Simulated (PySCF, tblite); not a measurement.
# C6H14GeSi: geometry, infrared bands and NMR shifts

Aim: predict the infrared bands and NMR shifts of C6H14GeSi (`[CH3][GeH2][CH2]CCC#C[SiH3]`).

Programs: tblite 0.8.0 and PySCF 2.14.0, with density-fitted response routines of our own. Each step states its level of theory. These are calculated values for one molecule in the gas phase, unless marked as measured. Atoms count from 0, in the outputs and in this text.

## 1. The starting structure

22 atoms, charge 0, multiplicity 1; geometry from: force field or distance geometry start.

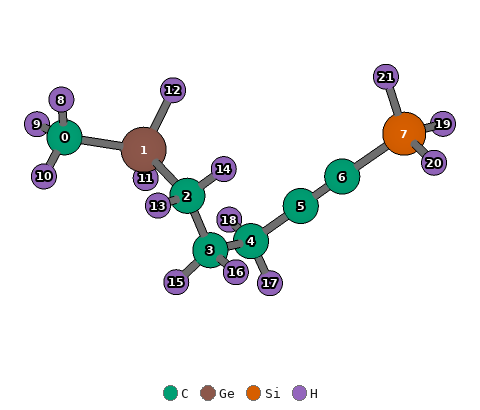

The starting geometry (carbon teal, germanium brown, silicon orange, hydrogen purple), atoms numbered.

## 2. Geometry optimisation with GFN2-xTB

Job settings and geometry (Å):

```
{"job": {"kind": "relax", "xc": "GFN2-xTB", "basis": "xTB"}, "charge": 0, "multiplicity": 1}
C     -3.761200     0.625800    -0.054500
Ge    -1.979500     0.010000    -0.482100
C     -0.677500     0.465300     0.900900
C     -0.017500    -0.724800     1.493900
C      0.744000    -1.564700     0.494000
C      1.790900    -0.759600    -0.154200
C      2.661300    -0.088000    -0.696900
Si     3.971000     0.921600    -1.470900
H     -3.894800     1.698400    -0.356800
H     -4.530500     0.069800    -0.670000
H     -4.040200     0.448700     0.996500
H     -1.982100    -1.525700    -0.748200
H     -1.537400     0.732500    -1.764700
H     -1.217300     1.022900     1.679900
H      0.093000     1.127400     0.450400
H     -0.704400    -1.375400     2.088200
H      0.729400    -0.354400     2.238100
H      1.294700    -2.382300     1.016300
H      0.078600    -1.986500    -0.287700
H      4.690700     0.113700    -2.462600
H      4.876900     1.458500    -0.439600
H      3.401400     2.086200    -2.171600
```

Launch:

```bash
$ OMP_NUM_THREADS=1 python probes_run.py task.json out
```

One launch serves the whole session: the jobs run in the order shown.

Log:

```text
step      E/eV     max force
  0    -640.81488    2.400
  1    -640.91402    4.760
  2    -640.98537    2.242
  3    -641.04232    0.567
  4    -641.06011    0.254
  5    -641.08439    0.527
  6    -641.09296    0.299
  7    -641.10036    0.171
  8    -641.10657    0.307
  9    -641.11294    0.328
 10    -641.11751    0.207
 11    -641.12026    0.130
 12    -641.12182    0.098
 13    -641.12301    0.095
 14    -641.12404    0.089
 15    -641.12499    0.070
 16    -641.12590    0.083
 17    -641.12699    0.098
 18    -641.12839    0.113
 19    -641.12989    0.122
 20    -641.13113    0.074
 21    -641.13210    0.083
 22    -641.13310    0.073
 23    -641.13436    0.109
 24    -641.13585    0.106
 25    -641.13738    0.099
 26    -641.13889    0.104
 27    -641.14045    0.118
 28    -641.14207    0.136
 29    -641.14360    0.101
 30    -641.14508    0.100
 31    -641.14664    0.102
 32    -641.14816    0.102
 33    -641.14945    0.091
 34    -641.15046    0.061
 35    -641.15135    0.064
 36    -641.15223    0.074
 37    -641.15307    0.072
 38    -641.15380    0.063
 39    -641.15445    0.053
 40    -641.15510    0.060
 41    -641.15573    0.063
 42    -641.15627    0.059
 43    -641.15673    0.047
 44    -641.15719    0.047
 45    -641.15771    0.052
 46    -641.15828    0.066
 47    -641.15891    0.074
 48    -641.15958    0.070
 49    -641.16021    0.069
 50    -641.16077    0.059
 51    -641.16128    0.062
 52    -641.16193    0.047
 53    -641.16246    0.049
 54    -641.16303    0.052
 55    -641.16342    0.051
 56    -641.16380    0.050
 57    -641.16428    0.048
 58    -641.16493    0.059
 59    -641.16562    0.051
 60    -641.16628    0.052
 61    -641.16692    0.057
 62    -641.16753    0.048
 63    -641.16803    0.046
 64    -641.16842    0.039
 65    -641.16882    0.058
 66    -641.16939    0.074
 67    -641.17014    0.077
 68    -641.17091    0.065
 69    -641.17151    0.053
 70    -641.17200    0.061
 71    -641.17262    0.061
 72    -641.17363    0.069
 73    -641.17445    0.079
 74    -641.17520    0.076
 75    -641.17589    0.064
 76    -641.17650    0.055
 77    -641.17698    0.053
 78    -641.17739    0.054
 79    -641.17781    0.056
 80    -641.17821    0.053
 81    -641.17853    0.041
 82    -641.17879    0.031
 83    -641.17907    0.044
 84    -641.17942    0.054
 85    -641.17983    0.079
 86    -641.18022    0.058
 87    -641.18052    0.032
 88    -641.18071    0.026
 89    -641.18089    0.039
 90    -641.18116    0.059
 91    -641.18162    0.069
 92    -641.18232    0.061
 93    -641.18314    0.071
 94    -641.18394    0.066
 95    -641.18471    0.062
 96    -641.18557    0.073
 97    -641.18659    0.075
 98    -641.18750    0.068
 99    -641.18816    0.049
100    -641.18871    0.050
101    -641.18933    0.073
102    -641.19001    0.076
103    -641.19071    0.067
104    -641.19121    0.048
105    -641.19146    0.043
106    -641.19170    0.042
107    -641.19197    0.073
108    -641.19209    0.101
109    -641.19222    0.024
110    -641.19237    0.046
111    -641.19259    0.084
112    -641.19283    0.081
113    -641.19307    0.038
114    -641.19328    0.034
115    -641.19346    0.049
116    -641.19365    0.044
117    -641.19389    0.044
118    -641.19416    0.037
119    -641.19442    0.043
120    -641.19465    0.043
121    -641.19492    0.042
122    -641.19527    0.052
123    -641.19568    0.061
124    -641.19601    0.053
125    -641.19625    0.034
126    -641.19642    0.035
127    -641.19665    0.039
128    -641.19684    0.049
129    -641.19702    0.037
130    -641.19715    0.032
131    -641.19725    0.033
132    -641.19733    0.023
133    -641.19739    0.015
134    -641.19743    0.013
135    -641.19747    0.017
136    -641.19751    0.017
137    -641.19757    0.019
138    -641.19763    0.021
139    -641.19769    0.029
140    -641.19777    0.030
141    -641.19784    0.020
142    -641.19789    0.013
143    -641.19793    0.018
144    -641.19798    0.032
145    -641.19804    0.037
146    -641.19811    0.028
147    -641.19818    0.014
148    -641.19822    0.015
149    -641.19827    0.021
150    -641.19834    0.029
151    -641.19843    0.027
152    -641.19853    0.023
153    -641.19865    0.027
154    -641.19881    0.031
155    -641.19901    0.030
156    -641.19921    0.032
157    -641.19939    0.029
158    -641.19957    0.041
159    -641.19981    0.042
160    -641.20011    0.039
161    -641.20038    0.038
162    -641.20053    0.029
163    -641.20061    0.039
164    -641.20074    0.021
165    -641.20086    0.018
166    -641.20098    0.023
167    -641.20110    0.021
168    -641.20120    0.026
169    -641.20129    0.029
170    -641.20140    0.026
171    -641.20153    0.026
172    -641.20167    0.024
173    -641.20179    0.022
174    -641.20189    0.024
175    -641.20201    0.025
176    -641.20216    0.028
177    -641.20232    0.026
178    -641.20246    0.022
179    -641.20256    0.021
180    -641.20261    0.018
181    -641.20266    0.016
182    -641.20269    0.010
183    -641.20271    0.011
184    -641.20272    0.011
185    -641.20274    0.010
186    -641.20276    0.010
```

Relaxation path: (not every step is listed)

```csv
step,energy from step 0 (eV),largest force (eV/Å)
0,0.0000,2.4002
1,-0.0991,4.7605
2,-0.1705,2.2416
3,-0.2274,0.5668
4,-0.2452,0.2536
5,-0.2695,0.5265
6,-0.2781,0.2994
7,-0.2855,0.1707
8,-0.2917,0.3075
25,-0.3225,0.0988
42,-0.3414,0.0588
59,-0.3507,0.0513
76,-0.3616,0.0554
93,-0.3683,0.0710
110,-0.3775,0.0457
127,-0.3818,0.0390
144,-0.3831,0.0323
161,-0.3855,0.0382
178,-0.3876,0.0220
181,-0.3878,0.0158
182,-0.3878,0.0098
183,-0.3878,0.0110
184,-0.3878,0.0108
185,-0.3879,0.0099
186,-0.3879,0.0100
```

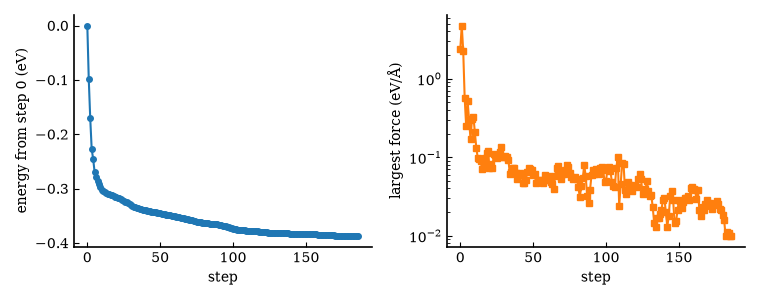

Energy and largest force along the relaxation.

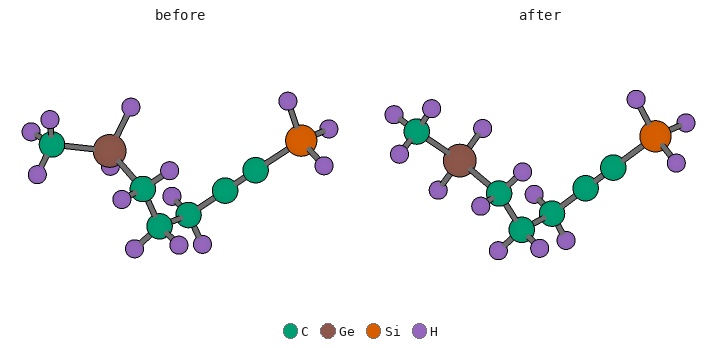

Before and after, at one scale.

Distances of close pairs at the start and the end, largest changes first:

```csv
bond,before (Å),after (Å),change (Å)
Ge1–H11,1.559,1.511,-0.047
C0–H9,1.131,1.086,-0.045
C2–C3,1.484,1.524,+0.039
C0–Ge1,1.933,1.969,+0.036
C0–H8,1.122,1.087,-0.035
Ge1–C2,1.953,1.985,+0.032
Ge1–H12,1.537,1.507,-0.030
C3–H15,1.117,1.094,-0.024
```

The next job starts from the end point, and lists it.

## 3. Harmonic vibrations with GFN2-xTB

Job settings and geometry (Å):

```
{"job": {"kind": "ir", "xc": "GFN2-xTB", "basis": "xTB"}, "charge": 0, "multiplicity": 1}
C     -3.594471     1.037056    -0.313922
Ge    -2.186843    -0.338173    -0.258492
C     -0.717715     0.213542     0.957018
C      0.121076    -0.936241     1.501023
C      0.903676    -1.643712     0.391297
C      1.858814    -0.746947    -0.225258
C      2.648015     0.028021    -0.705164
Si     3.854560     1.218767    -1.426286
H     -3.202033     1.967223    -0.716753
H     -4.428032     0.724501    -0.936230
H     -3.972662     1.235463     0.685775
H     -2.772782    -1.646094     0.221225
H     -1.699649    -0.610060    -1.658820
H     -1.164828     0.756460     1.793313
H     -0.068295     0.918863     0.434631
H     -0.530537    -1.665677     1.990213
H      0.823895    -0.555890     2.248337
H      1.438183    -2.505806     0.802594
H      0.201661    -2.003638    -0.370261
H      4.661071     0.525102    -2.433932
H      4.706872     1.722282    -0.344215
H      3.109613     2.324345    -2.037729
```

Log:

```text
mode    cm-1     km/mol
  1     -17.8      0.01
  2      20.3      0.06
  3      33.7      0.59
  4      78.4      0.33
  5      97.6      0.26
  6     125.3      0.52
  7     132.0      1.14
  8     176.5      2.18
  9     186.0      1.99
 10     243.5      0.70
 11     317.9      0.48
 12     363.8      0.75
 13     396.0     29.08
 14     469.6      8.53
 15     536.3     85.35
 16     538.0     92.37
 17     543.0     29.97
 18     581.6     18.47
 19     588.4     25.65
 20     597.5     58.33
 21     662.3    144.03
 22     759.3    181.67
 23     789.0    164.18
 24     791.2    236.22
 25     794.1    472.36
 26     805.2    191.69
 27     824.9     78.57
 28     856.7    158.59
 29     877.5     14.55
 30     930.7     25.26
 31    1001.0      1.16
 32    1069.4      6.04
 33    1114.5      4.62
 34    1127.2      2.20
 35    1137.8      5.70
 36    1231.6      4.12
 37    1275.0      3.21
 38    1315.8      1.46
 39    1331.4      4.14
 40    1342.4      5.36
 41    1436.8      4.09
 42    1456.7      0.41
 43    1463.1      0.11
 44    1465.4      0.18
 45    1486.5      0.55
 46    1914.3    304.78
 47    1978.1    526.88
 48    2228.3    444.86
 49    2234.8    404.07
 50    2249.7    231.69
 51    2320.3    152.50
 52    2912.7     30.45
 53    2942.5     12.82
 54    2943.7     51.23
 55    2947.1     72.59
 56    2960.9     88.43
 57    2965.3     27.68
 58    3014.2     32.18
 59    3016.4     26.02
 60    3025.0     21.29
```

Which atoms move in the most intense modes:

```csv
cm⁻¹,km/mol,atoms
791,236.2,"H21 38 %, H20 35 %, H19 18 %"
794,472.4,"H21 36 %, H20 36 %, H19 13 %"
805,191.7,"H9 34 %, C0 14 %, H11 13 %, H8 12 %"
1914,304.8,"H11 67 %, H12 31 %"
1978,526.9,"H12 67 %, H11 31 %"
2228,444.9,"H21 54 %, H20 41 %"
2235,404.1,"H20 40 %, H19 28 %, H21 28 %"
2250,231.7,"H19 68 %, H20 16 %, H21 14 %"
```

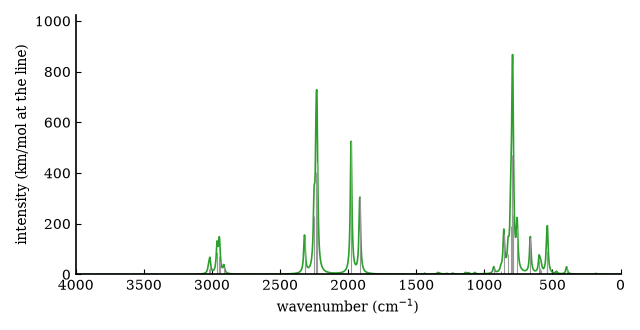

The infrared spectrum from these modes, unscaled. Lines are broadened to a width of 14 cm⁻¹ (Lorentzian).

## 4. Shielding tensors: PBE0/pcSseg-1

Settings changed since step 3:

```diff
@@ -1,2 +1,2 @@
-{"job": {"kind": "ir", "xc": "GFN2-xTB", "basis": "xTB"}, "charge": 0, "multiplicity": 1}
+{"job": {"kind": "nmr", "xc": "PBE0", "basis": "pcSseg-1"}, "charge": 0, "multiplicity": 1}
 C     -3.594471     1.037056    -0.313922
```

Level: GIAO PBE0/pcSseg-1 NMR shielding, non-relativistic, gas phase.

Log:

```text
coarse grid: 79520 points
cycle   1  E = -2602.4591890978  dE = -1.426e-01  |g| = 9.636e-01  |ddm| = 4.355e+00
cycle   2  E = -2602.4244056788  dE =  3.478e-02  |g| = 9.956e-01  |ddm| = 1.306e+00
cycle   3  E = -2602.5576226753  dE = -1.332e-01  |g| = 1.215e-01  |ddm| = 7.843e-01
cycle   4  E = -2602.5585770785  dE = -9.544e-04  |g| = 9.751e-02  |ddm| = 1.526e-01
cycle   5  E = -2602.5609195100  dE = -2.342e-03  |g| = 1.319e-02  |ddm| = 7.551e-02
cycle   6  E = -2602.5609610670  dE = -4.156e-05  |g| = 3.211e-03  |ddm| = 1.624e-02
cycle   7  E = -2602.5609636343  dE = -2.567e-06  |g| = 8.467e-04  |ddm| = 4.269e-03
final grid: 167424 points
cycle   8  E = -2602.5610009073  dE = -3.850e-08  |g| = 1.069e-03  |ddm| = 4.772e-03
cycle   9  E = -2602.5610006275  dE =  2.798e-07  |g| = 1.506e-03  |ddm| = 2.469e-03
cycle  10  E = -2602.5610011891  dE = -5.616e-07  |g| = 2.732e-04  |ddm| = 1.396e-03
cycle  11  E = -2602.5610012070  dE = -1.793e-08  |g| = 4.724e-05  |ddm| = 2.265e-04
cycle  12  E = -2602.5610012076  dE = -5.721e-10  |g| = 6.731e-06  |ddm| = 5.237e-05
converged SCF energy = -2602.5610012076

GIAO shielding tensors (ppm)
atom      isotropic    diamagn.    paramagn.     s11        s22        s33       span
  0 C      193.565     250.187     -56.622    189.362    192.640    198.693      9.330
  1 Ge    1474.084    2758.072   -1283.989   1375.109   1469.206   1577.936    202.827
  2 C      172.465     252.273     -79.808    154.237    171.819    191.339     37.102
  3 C      156.552     249.328     -92.776    149.966    157.284    162.406     12.440
  4 C      163.277     251.189     -87.912    151.247    165.684    172.899     21.652
  5 C       67.538     271.911    -204.373    -36.150    -28.040    266.805    302.954
  6 C      106.992     259.224    -152.232     25.078     31.400    264.499    239.422
  7 Si     449.265     882.726    -433.461    441.509    442.373    463.912     22.403
  8 H       31.433      31.254       0.179     25.890     29.082     39.326     13.436
  9 H       31.438      27.685       3.754     25.787     27.793     40.735     14.948
 10 H       31.496      29.444       2.052     26.047     28.961     39.482     13.435
 11 H       28.040      31.209      -3.169     21.062     24.016     39.043     17.981
 12 H       27.564      31.757      -4.193     20.329     24.133     38.230     17.901
 13 H       30.749      33.132      -2.383     24.236     30.307     37.704     13.467
 14 H       29.883      34.970      -5.087     24.809     29.037     35.803     10.994
 15 H       30.091      32.189      -2.097     25.056     29.222     35.996     10.941
 16 H       29.708      31.793      -2.086     24.839     27.696     36.588     11.749
 17 H       29.140      27.678       1.463     23.212     27.966     36.243     13.030
 18 H       29.458      32.046      -2.589     25.197     29.635     33.541      8.345
 19 H       27.485      28.336      -0.851     23.833     25.695     32.925      9.092
 20 H       27.473      29.045      -1.572     23.817     25.915     32.686      8.869
 21 H       27.446      30.566      -3.119     23.630     26.558     32.150      8.520
```

Run time: 53 s. Hardware: 1 thread of Arm Neoverse V1, shared host; peak memory 1.1 GiB.

The references, computed at this level on geometries of the same kind, shield at (ppm): ¹H TMS 31.72, ¹³C TMS 186.9, ²⁹Si TMS 349.2, ⁷³Ge GeMe4 1331. Their shielding less the atom's gives the shift. The references are single molecules in the gas phase. Atoms listed in one row are averaged.

```csv
atoms,environment,σ (ppm),δ (ppm)
C5,alkyne carbon,67.5,119.4
C6,alkyne carbon,107.0,79.9
C3,sp3 CH2,156.6,30.4
C4,propargylic sp3 CH2,163.3,23.6
C2,sp3 CH2 bonded to Ge,172.5,14.5
C0,methyl carbon bonded to Ge,193.6,-6.6
"H19, H20, H21",hydrogen on a silicon bonded to C,27.47,4.25
"H11, H12",hydrogen on a germanium bonded to 2 C,27.80,3.91
"H17, H18",hydrogen on a propargylic sp3 CH2,29.30,2.42
"H15, H16",hydrogen on an sp3 CH2,29.90,1.82
"H13, H14",hydrogen on an sp3 CH2 bonded to Ge,30.32,1.40
"H8, H9, H10",hydrogen on a methyl carbon bonded to Ge,31.46,0.26
Ge1,"germanium bonded to 2 C, 2 H",1474,-143
Si7,"silicon bonded to C, 3 H",449.3,-100.1
```

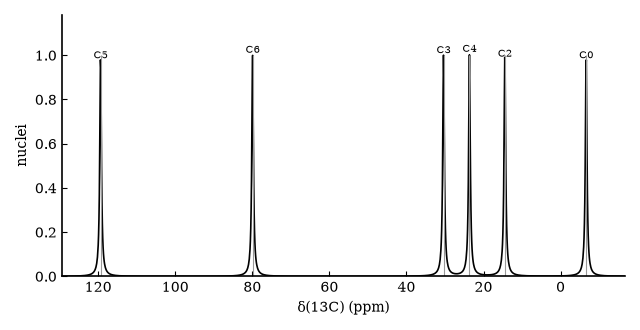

¹³C lines at the computed shifts, without couplings. Lines are broadened to a width of 0.50 ppm (Lorentzian).

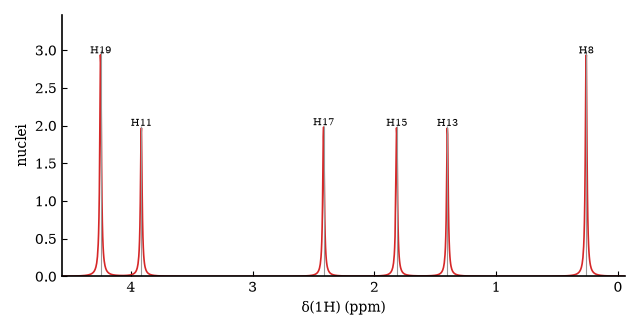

¹H lines at the computed shifts, without couplings. Lines are broadened to a width of 0.02 ppm (Lorentzian).

The run also stored atomic charges by several schemes (e):

```csv
atoms,Mulliken,IAO,Hirshfeld,ESP fit
C0,-0.55,-0.67,-0.20,-0.74
Ge1,0.34,0.62,0.34,0.59
C2,-0.49,-0.50,-0.15,-0.22
C3,-0.20,-0.23,-0.06,-0.11
C4,-0.18,-0.27,-0.05,-0.11
C5,0.08,0.00,-0.02,0.00
C6,-0.50,-0.38,-0.18,-0.32
Si7,0.50,0.63,0.33,0.44
```

ESP fit charges:

C0 -0.74; Ge1 0.59; C2 -0.22; C3 -0.11; C4 -0.11; C5 0.00; C6 -0.32; Si7 0.44; H8 0.18; H9 0.19; H10 0.18; H11 -0.15; H12 -0.14; H13 0.07; H14 0.08; H15 0.05; H16 0.08; H17 0.11; H18 0.08; H19 -0.09; H20 -0.08; H21 -0.08

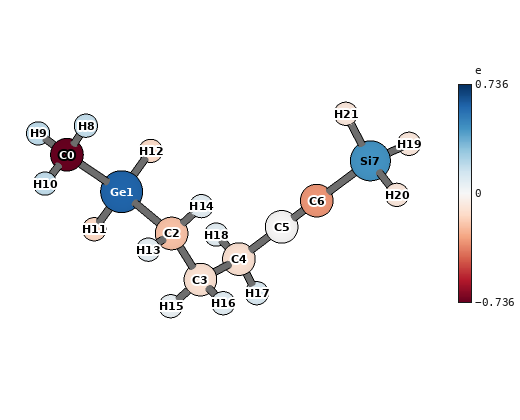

ESP fit charges, as colours on the atoms.

Mayer bond orders: C0–Ge1 1.01, Ge1–C2 0.94, C2–C3 1.03, C3–C4 1.05, C4–C5 1.08, C5–C6 2.49, C6–Si7 1.04.

## 5. Outcome

| quantity | value |
| --- | --- |
| strongest single infrared mode (GFN2-xTB) | 1978 cm⁻¹, 527 km/mol |
| zero-point energy (GFN2-xTB) | 104.4 kcal/mol |
| ¹³C shifts against TMS (PBE0/pcSseg-1) | 119.4, 79.9, 30.4, 23.6, 14.5, -6.6 ppm |
| ¹H shifts against TMS (PBE0/pcSseg-1, means over atoms taken as alike) | 4.25, 3.91, 2.42, 1.82, 1.40, 0.26 ppm |
| ⁷³Ge shifts against GeMe4 (PBE0/pcSseg-1) | -143 ppm |
| ²⁹Si shifts against TMS (PBE0/pcSseg-1) | -100.1 ppm |

In words: The optimisation took 186 steps and gained 0.388 eV; among the close pairs (by a distance rule), Ge1–H11 changed most, from 1.559 to 1.511 Å. The lowest mode is slightly imaginary (18i cm⁻¹), a soft motion within the noise of the Hessian, so the minimum is not strictly shown. The strongest single mode, at 1978 cm⁻¹, moves mainly H12. GFN2-xTB is a fitted tight-binding method: band positions and strengths are rough. Its intensities can rank the bands wrongly. At PBE0/pcSseg-1: Shielding is most anisotropic at C5 (span 303 ppm, paramagnetic term -204 ppm). Spin-orbit coupling is left out, which matters for shieldings and couplings at and beside the heavy atoms.
